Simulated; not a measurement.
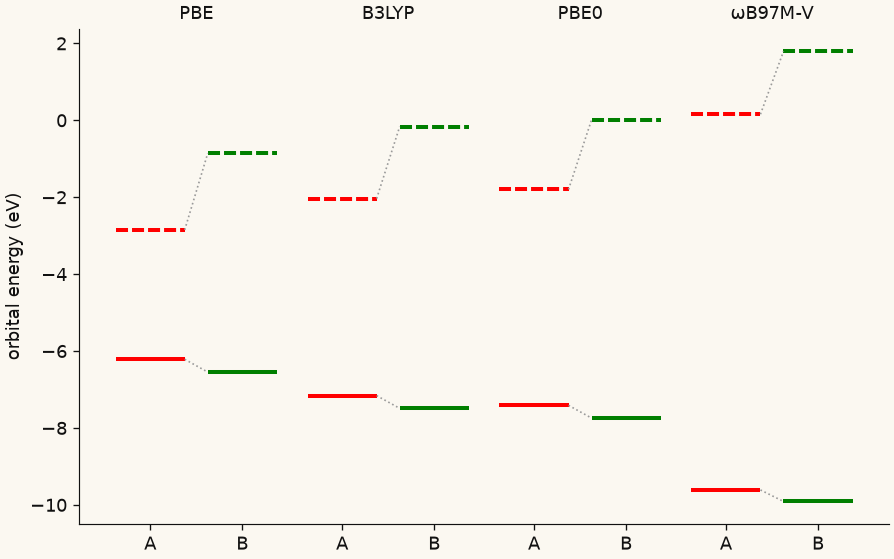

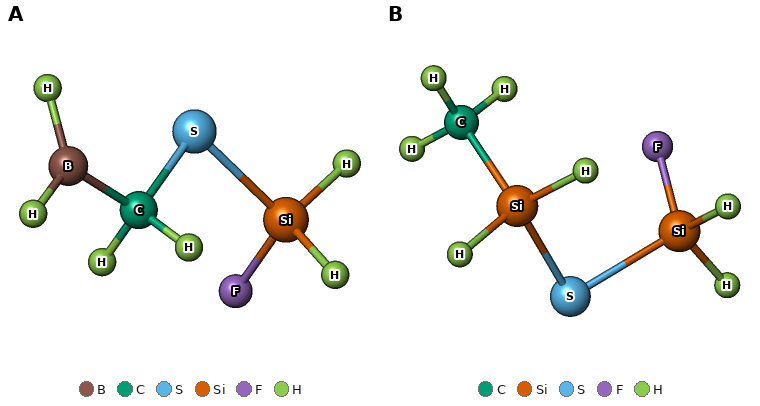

One change: A, CH₆BFSSi (SMILES BCS[SiH2]F), becomes B, CH₇FSSi₂ (SMILES C[SiH2]S[SiH2]F). CH₄B (bound through C) on S is replaced by CH₅Si (bound through Si). HOMO (solid) and LUMO (dashed) computed in def2-TZVPP at PBE0-D4/def2-TZVP geometries, both minima by their frequencies, gas phase. Empty levels above zero depend strongly on the basis.

Question: What does the change do to HOMO and LUMO?

Answer: PBE: the HOMO falls by 0.33 eV, the LUMO rises by 1.99 eV, and the separation goes from 3.36 to 5.69 eV. B3LYP: the HOMO falls by 0.33 eV, the LUMO rises by 1.87 eV, and the separation goes from 5.12 to 7.32 eV. PBE0: the HOMO falls by 0.33 eV, the LUMO rises by 1.81 eV, and the separation goes from 5.62 to 7.76 eV. ωB97M-V: the HOMO falls by 0.30 eV, the LUMO rises by 1.63 eV, and the separation goes from 9.77 to 11.70 eV.

Question: Do the functionals agree on the effect?

Answer: They agree on the direction for both levels; the HOMO shift lies between −0.33 and −0.30 eV and the LUMO shift between 1.63 and 1.99 eV, while the separations themselves differ by up to 6.4 eV between functionals.

Known limits of this run: one conformer of each flexible molecule.
